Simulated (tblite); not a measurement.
## Geometry relaxation, with input and output: Si4H10O2

System: Si4H10O2, SMILES O[Si]([SiH3])([SiH3])O[SiH3].
Method: GFN2-xTB geometry optimisation, gas phase (tblite 0.8.0).

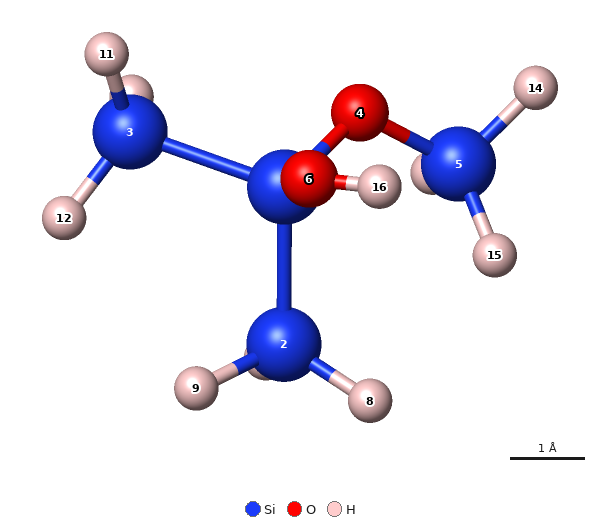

Figure 1. The structure as given in the input (ball-and-stick view, seen at a tilt; atoms are numbered from 1 in the order of the input). Bond lengths as drawn: H–O 0.99 Å, H–Si 1.46 to 1.49 Å, O–Si 1.68 to 1.70 Å and Si–Si 2.21 to 2.26 Å.

## Summary

| quantity | value |
| --- | --- |
| outcome | converged |
| total energy | −552.1552 eV |
| hardware | 1 CPU thread, shared host |
| wall time | 4 s |
| peak memory | 0.18 GiB |

## Input
```
{"job": {"kind": "relax", "xc": "GFN2-xTB", "basis": "xTB"}, "charge": 0, "multiplicity": 1}
Si    -0.234867     0.156812     0.626864
Si    -0.823670    -1.488267    -0.731299
Si    -1.789692     1.764029     0.335685
O      1.252080     0.893187     0.274730
Si     2.410604    -0.010698    -0.547271
O     -0.288153    -0.392501     2.222186
H     -0.762864    -1.105480    -2.158377
H     -0.139133    -2.768157    -0.452227
H     -2.267749    -1.733559    -0.452946
H     -1.275327     2.598421    -0.766342
H     -1.950129     2.503270     1.580892
H     -3.019693     1.092279    -0.112393
H      2.393010     0.468215    -1.933742
H      3.697666     0.435123     0.007073
H      2.295394    -1.457430    -0.417389
H      0.481268    -0.941990     2.500087
```

The first line tells a small driver script what to run in tblite; the rest is the geometry in Å.

Command:
```bash
OMP_NUM_THREADS=1 python <driver script> task.json out
```

## What the program printed
```
step      E/eV     max force
  0    -551.28364    2.212
  1    -551.48640    1.467
  2    -551.57718    0.726
  3    -551.63061    0.859
  4    -551.73818    0.910
  5    -551.79071    0.538
  6    -551.82189    0.614
  7    -551.85209    0.561
  8    -551.88273    0.593
  9    -551.90672    0.467
 10    -551.92818    0.377
 11    -551.94899    0.382
 12    -551.96576    0.460
 13    -551.97740    0.412
 14    -551.98587    0.264
 15    -551.99298    0.204
 16    -552.00002    0.259
 17    -552.00689    0.270
 18    -552.01356    0.182
 19    -552.02052    0.225
 20    -552.02923    0.264
 21    -552.03848    0.249
 22    -552.04531    0.246
 23    -552.05013    0.198
 24    -552.05511    0.225
 25    -552.06188    0.275
 26    -552.07032    0.256
 27    -552.07723    0.176
 28    -552.08064    0.123
 29    -552.08315    0.175
 30    -552.08663    0.204
 31    -552.09095    0.171
 32    -552.09526    0.142
 33    -552.09841    0.103
 34    -552.10059    0.092
 35    -552.10216    0.100
 36    -552.10368    0.111
 37    -552.10538    0.138
 38    -552.10728    0.109
 39    -552.10946    0.141
 40    -552.11157    0.130
 41    -552.11339    0.089
 42    -552.11493    0.117
 43    -552.11658    0.124
 44    -552.11865    0.138
 45    -552.12089    0.135
 46    -552.12289    0.087
 47    -552.12432    0.125
 48    -552.12527    0.108
 49    -552.12614    0.060
 50    -552.12721    0.072
 51    -552.12856    0.095
 52    -552.12994    0.120
 53    -552.13091    0.080
 54    -552.13136    0.051
 55    -552.13166    0.047
 56    -552.13214    0.071
 57    -552.13289    0.095
 58    -552.13388    0.085
 59    -552.13473    0.066
 60    -552.13523    0.040
 61    -552.13556    0.045
 62    -552.13592    0.053
 63    -552.13634    0.054
 64    -552.13679    0.059
 65    -552.13726    0.058
 66    -552.13774    0.069
 67    -552.13818    0.049
 68    -552.13846    0.041
 69    -552.13862    0.041
 70    -552.13879    0.034
 71    -552.13909    0.051
 72    -552.13956    0.076
 73    -552.14008    0.067
 74    -552.14043    0.034
 75    -552.14061    0.026
 76    -552.14074    0.041
 77    -552.14095    0.067
 78    -552.14133    0.075
 79    -552.14176    0.050
 80    -552.14200    0.027
 81    -552.14220    0.028
 82    -552.14245    0.053
 83    -552.14281    0.076
 84    -552.14321    0.059
 85    -552.14346    0.056
 86    -552.14358    0.052
 87    -552.14370    0.029
 88    -552.14398    0.030
 89    -552.14430    0.038
 90    -552.14471    0.041
 91    -552.14499    0.032
 92    -552.14519    0.032
 93    -552.14545    0.034
 94    -552.14562    0.037
 95    -552.14579    0.064
 96    -552.14600    0.052
 97    -552.14651    0.060
 98    -552.14686    0.058
 99    -552.14726    0.064
100    -552.14749    0.070
101    -552.14773    0.063
102    -552.14802    0.050
103    -552.14837    0.042
104    -552.14864    0.033
105    -552.14880    0.031
106    -552.14892    0.033
107    -552.14905    0.043
108    -552.14921    0.064
109    -552.14942    0.042
110    -552.14973    0.036
111    -552.14991    0.042
112    -552.15016    0.035
113    -552.15039    0.043
114    -552.15061    0.059
115    -552.15084    0.062
116    -552.15112    0.056
117    -552.15138    0.037
118    -552.15155    0.033
119    -552.15167    0.039
120    -552.15179    0.037
121    -552.15201    0.044
122    -552.15225    0.049
123    -552.15251    0.044
124    -552.15275    0.043
125    -552.15299    0.046
126    -552.15324    0.059
127    -552.15352    0.062
128    -552.15372    0.045
129    -552.15395    0.075
130    -552.15412    0.053
131    -552.15443    0.038
132    -552.15459    0.038
133    -552.15486    0.033
134    -552.15498    0.026
135    -552.15504    0.019
136    -552.15509    0.017
137    -552.15512    0.015
138    -552.15514    0.015
139    -552.15516    0.010
140    -552.15518    0.010
141    -552.15519    0.009
142    -552.15520    0.010
143    -552.15521    0.009
144    -552.15522    0.008
145    -552.15524    0.008
```

## Trajectory as extended XYZ (Å, eV, eV/Å), 7 of the 26 frames kept, from step=0 to step=145
```
16
Properties=species:S:1:pos:R:3:forces:R:3 step=0 energy=-551.28364
Si   -0.2349    0.1568    0.6269    0.6680   0.9500   1.7530
Si   -0.8237   -1.4883   -0.7313   -0.6340  -1.3140  -0.7670
Si   -1.7897    1.7640    0.3357    0.1740   0.3570   0.0350
O     1.2521    0.8932    0.2747    0.2030  -2.1420  -0.5140
Si    2.4106   -0.0107   -0.5473    0.1860   1.6120   0.3790
O    -0.2882   -0.3925    2.2222    1.3930  -0.2300  -0.9170
H    -0.7629   -1.1055   -2.1584    0.0870  -0.2280   0.1950
H    -0.1391   -2.7682   -0.4522   -0.1100  -0.0150  -0.2740
H    -2.2677   -1.7336   -0.4529    0.3370  -0.0670  -0.1460
H    -1.2753    2.5984   -0.7663   -0.3420   0.1540   0.1390
H    -1.9501    2.5033    1.5809   -0.3260   0.2860  -0.0920
H    -3.0197    1.0923   -0.1124   -0.0140   0.2520   0.0810
H     2.3930    0.4682   -1.9337   -0.2390  -0.1920   0.0880
H     3.6977    0.4351    0.0071   -0.2280  -0.0810   0.1450
H     2.2954   -1.4574   -0.4174   -0.1430  -0.0110   0.0390
H     0.4813   -0.9420    2.5001   -1.0120   0.6670  -0.1450
16
Properties=species:S:1:pos:R:3:forces:R:3 step=24 energy=-552.05511
Si   -0.3486    0.0931    0.6094    0.0270  -0.0800  -0.0020
Si   -0.9128   -1.7121   -0.7379   -0.1100  -0.0850  -0.0320
Si   -1.7530    1.9360    0.4368    0.1840  -0.1280  -0.0040
O     1.2153    0.4222    0.1768   -0.0620   0.0260   0.0820
Si    2.5683    0.0122   -0.6046   -0.0450   0.1380   0.0230
O    -0.3093   -0.2866    2.2060    0.0690   0.0340  -0.1080
H    -0.7083   -1.3178   -2.1453   -0.0390  -0.1050   0.0840
H    -0.2121   -3.0050   -0.5728   -0.0160   0.1330   0.0010
H    -2.3387   -2.0531   -0.5821    0.0860   0.0240  -0.0400
H    -1.3572    2.8821   -0.6153   -0.0290  -0.0290  -0.0380
H    -2.0355    2.7942    1.5928    0.0200  -0.0730   0.0500
H    -3.0327    1.3245    0.0363   -0.0190   0.1430  -0.0010
H     2.4483    0.5315   -1.9635    0.0070   0.0120  -0.0220
H     3.6573    0.6206    0.1522   -0.0150   0.0470   0.0330
H     2.6862   -1.4434   -0.6007    0.0090  -0.0970  -0.0150
H     0.4116   -0.7853    2.5873   -0.0680   0.0420  -0.0100
16
Properties=species:S:1:pos:R:3:forces:R:3 step=48 energy=-552.12527
Si   -0.4333   -0.0070    0.4961    0.0250  -0.0160   0.0270
Si   -0.9818   -1.8826   -0.7636    0.0190   0.0720   0.0780
Si   -1.6455    1.9595    0.4175   -0.0180   0.0200  -0.0020
O     1.1349    0.3474    0.1287    0.0020  -0.0200  -0.0330
Si    2.5576    0.1301   -0.5935    0.0140   0.0100   0.0170
O    -0.4225   -0.3156    2.1062   -0.0300  -0.0510  -0.0060
H    -0.7887   -1.6375   -2.1993   -0.0050  -0.0140   0.0080
H    -0.2322   -3.1160   -0.4696   -0.0040   0.0070   0.0040
H    -2.3973   -2.2268   -0.5799   -0.0030  -0.0160  -0.0110
H    -1.2066    2.9526   -0.5725    0.0240  -0.0320  -0.0250
H    -1.6834    2.6920    1.6896   -0.0350   0.0050  -0.0020
H    -3.0409    1.6402    0.0722    0.0300   0.0280   0.0230
H     2.4482    0.6945   -1.9363    0.0100  -0.0130  -0.0130
H     3.5231    0.8311    0.2477   -0.0010   0.0340   0.0110
H     2.8436   -1.3073   -0.6236   -0.0090   0.0070  -0.0350
H     0.3036   -0.7413    2.5559   -0.0180  -0.0190  -0.0400
16
Properties=species:S:1:pos:R:3:forces:R:3 step=72 energy=-552.13956
Si   -0.4683   -0.0342    0.4904   -0.0040  -0.0070  -0.0260
Si   -1.0211   -1.9228   -0.7371    0.0010  -0.0030  -0.0450
Si   -1.5917    1.9829    0.4234    0.0130   0.0740   0.0020
O     1.0968    0.2967    0.0970    0.0330  -0.0150  -0.0020
Si    2.5481    0.2036   -0.5930   -0.0050   0.0110   0.0040
O    -0.4553   -0.3957    2.0879    0.0070   0.0010   0.0300
H    -0.8206   -1.7505   -2.1838   -0.0060   0.0080   0.0440
H    -0.2448   -3.1244   -0.3808   -0.0220  -0.0080  -0.0020
H    -2.4313   -2.2935   -0.5565    0.0190   0.0000   0.0060
H    -1.0672    2.8991   -0.6012   -0.0020  -0.0170   0.0090
H    -1.6020    2.7632    1.6700    0.0080  -0.0330  -0.0260
H    -3.0030    1.7665    0.0783   -0.0200  -0.0180  -0.0010
H     2.4304    0.7910   -1.9258    0.0020  -0.0020  -0.0080
H     3.4409    0.9591    0.2829   -0.0040   0.0030   0.0010
H     2.9306   -1.2100   -0.6610   -0.0060   0.0160  -0.0050
H     0.2374   -0.9177    2.4847   -0.0150  -0.0110   0.0210
16
Properties=species:S:1:pos:R:3:forces:R:3 step=102 energy=-552.14802
Si   -0.4421   -0.0850    0.4946   -0.0110  -0.0060  -0.0110
Si   -1.0656   -1.9622   -0.7169    0.0070  -0.0130   0.0300
Si   -1.5073    1.9644    0.3939    0.0290   0.0180  -0.0130
O     1.1460    0.1443    0.1278   -0.0020  -0.0060   0.0200
Si    2.5722    0.2972   -0.6019    0.0100   0.0230  -0.0230
O    -0.5100   -0.3922    2.1012    0.0230  -0.0240   0.0220
H    -0.8832   -1.8070   -2.1638   -0.0010   0.0180  -0.0170
H    -0.3512   -3.2042   -0.3686   -0.0030   0.0100   0.0050
H    -2.4859   -2.2708   -0.5045   -0.0060  -0.0010  -0.0080
H    -0.9723    2.8381   -0.6630   -0.0120  -0.0190   0.0130
H    -1.4690    2.7681    1.6223    0.0060  -0.0030  -0.0040
H    -2.9322    1.7788    0.0837    0.0010  -0.0080  -0.0080
H     2.3497    0.9310   -1.9034   -0.0100  -0.0170   0.0370
H     3.3944    1.1220    0.2818   -0.0190   0.0000  -0.0010
H     3.1201   -1.0523   -0.7495   -0.0030  -0.0030  -0.0060
H     0.0151   -1.0569    2.5420   -0.0100   0.0310  -0.0370
16
Properties=species:S:1:pos:R:3:forces:R:3 step=126 energy=-552.15324
Si   -0.4423   -0.1454    0.5014    0.0180  -0.0330   0.0110
Si   -1.1203   -2.0027   -0.7057    0.0030  -0.0280  -0.0300
Si   -1.3934    1.9521    0.3508   -0.0310   0.0170   0.0470
O     1.1686   -0.0373    0.1750    0.0220   0.0150  -0.0110
Si    2.5300    0.3813   -0.5770   -0.0060  -0.0170   0.0180
O    -0.5493   -0.4480    2.1071   -0.0180   0.0280  -0.0010
H    -0.9217   -1.8540   -2.1537   -0.0180   0.0080   0.0190
H    -0.4260   -3.2522   -0.3474   -0.0110  -0.0120   0.0000
H    -2.5479   -2.2860   -0.4999    0.0180   0.0070  -0.0140
H    -0.8397    2.7706   -0.7373    0.0160  -0.0120  -0.0120
H    -1.2877    2.7817    1.5584   -0.0030   0.0040  -0.0130
H    -2.8311    1.8255    0.0693    0.0090   0.0040  -0.0020
H     2.1737    1.0509   -1.8273   -0.0020   0.0050  -0.0130
H     3.2562    1.2704    0.3273   -0.0040   0.0100   0.0070
H     3.2483   -0.8708   -0.8123   -0.0070   0.0010  -0.0040
H    -0.0385   -1.1229    2.5469    0.0140   0.0020  -0.0020
16
Properties=species:S:1:pos:R:3:forces:R:3 step=145 energy=-552.15524
Si   -0.4419   -0.1697    0.5184   -0.0040  -0.0030  -0.0040
Si   -1.1263   -2.0140   -0.7097    0.0010  -0.0030   0.0030
Si   -1.3731    1.9377    0.3476   -0.0060   0.0010  -0.0010
O     1.1710   -0.0656    0.1964    0.0050  -0.0010  -0.0010
Si    2.5105    0.3991   -0.5672   -0.0010   0.0060   0.0000
O    -0.5515   -0.4611    2.1259    0.0030  -0.0040   0.0000
H    -0.9273   -1.8370   -2.1537   -0.0010   0.0030   0.0020
H    -0.4578   -3.2840   -0.3752   -0.0040   0.0040   0.0010
H    -2.5594   -2.2748   -0.5187    0.0000   0.0000  -0.0020
H    -0.7913    2.7110   -0.7603   -0.0040  -0.0010   0.0000
H    -1.2551    2.7995    1.5308    0.0000  -0.0030  -0.0020
H    -2.8113    1.8337    0.0612    0.0070   0.0030   0.0010
H     2.1248    1.0709   -1.8087    0.0000  -0.0010   0.0020
H     3.2172    1.3022    0.3392    0.0020   0.0010  -0.0010
H     3.2561   -0.8318   -0.8244    0.0020  -0.0030   0.0030
H    -0.0058   -1.1028    2.5739    0.0000   0.0010   0.0000
```

Hardware: one thread of Arm Neoverse V1. The machine was shared with other jobs.
